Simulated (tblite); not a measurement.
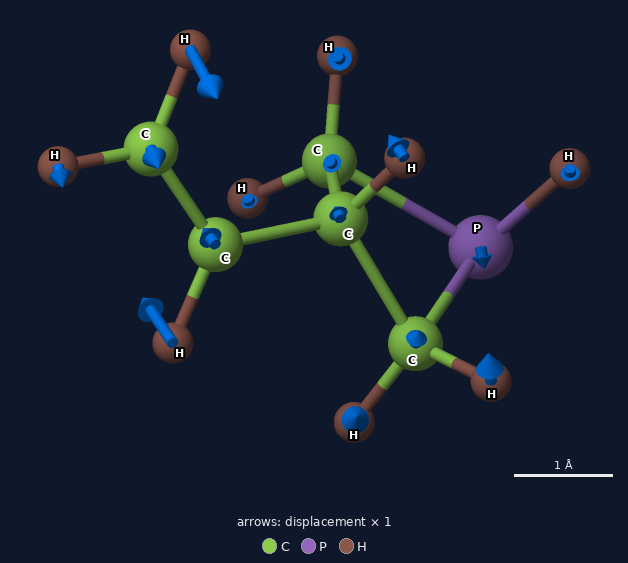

This is a relaxation of C5H9P. The starting structure is drawn; blue arrows show the displacements, at their true length. The two geometries are superimposed by the best rigid fit.

The picture is a ball-and-stick view, seen from a free direction.

These are results of GFN2-xTB geometry optimisation, gas phase (tblite 0.8.0), not measurements. 

Question: Atoms of which element are displaced furthest, and by how much?

Answer: Hydrogen: up to 0.93 Å, against 0.32 Å for carbon.

Question: What did the optimiser do to the structure, and how much energy did it gain?

Answer: The atom that moves furthest after the best rigid fit is an H atom (0.93 Å). Largest moves by element: H 0.93 Å, C 0.32 Å, P 0.23 Å. Near-neighbour distances that change, for instance: C–P 1.845 → 1.876 Å, C–C 1.571 → 1.542 Å, C–C 1.342 → 1.320 Å, C–H 1.094 → 1.078 Å. Among the angles between lasting bonds that change: C–C–H 119.6° → 115.1°, C–C–H 115.7° → 111.5°, C–C–H 115.6° → 111.6°. Groups turn about C–C by about 45°. After 80 geometry steps the energy has fallen by 5.67 kcal/mol. The run took 0.43 s on 1 thread of Arm Neoverse V1 (shared host).
